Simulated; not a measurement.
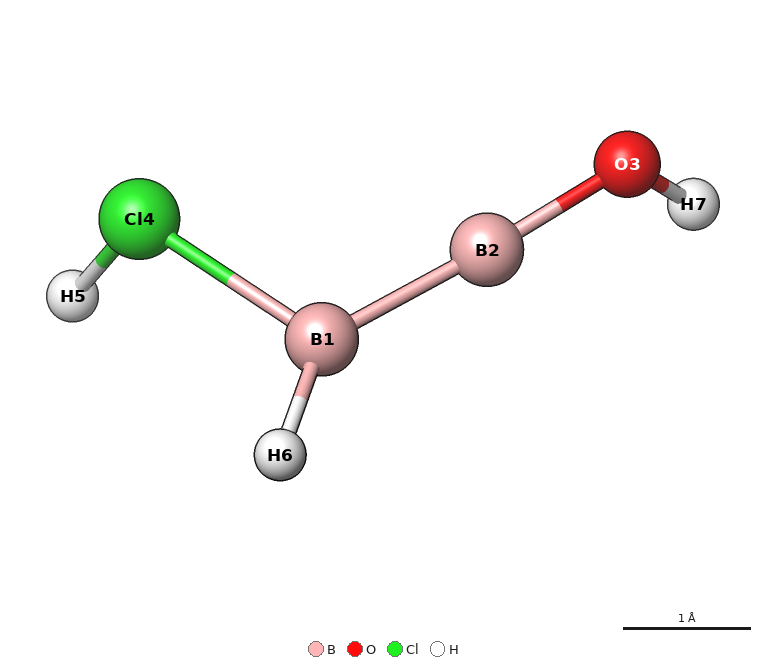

Numbered structure. Computed geometry: PBE0-D4/def2-TZVP optimisation. No frequency run is at hand to confirm it as a minimum.

Which atoms are bonded, and how long are the bonds?

```csv
bond,length (Å)
B1–B2,1.525
B1–Cl4,1.867
B1–H6,1.186
B2–O3,1.318
O3–H7,0.963
Cl4–H5,1.329
```

The PBE0-D4/def2-TZVP run behind this (7 atoms in its input) took 34 s of wall time on 2 threads of Arm Neoverse V1. The host was shared with other jobs. The program was a development build.
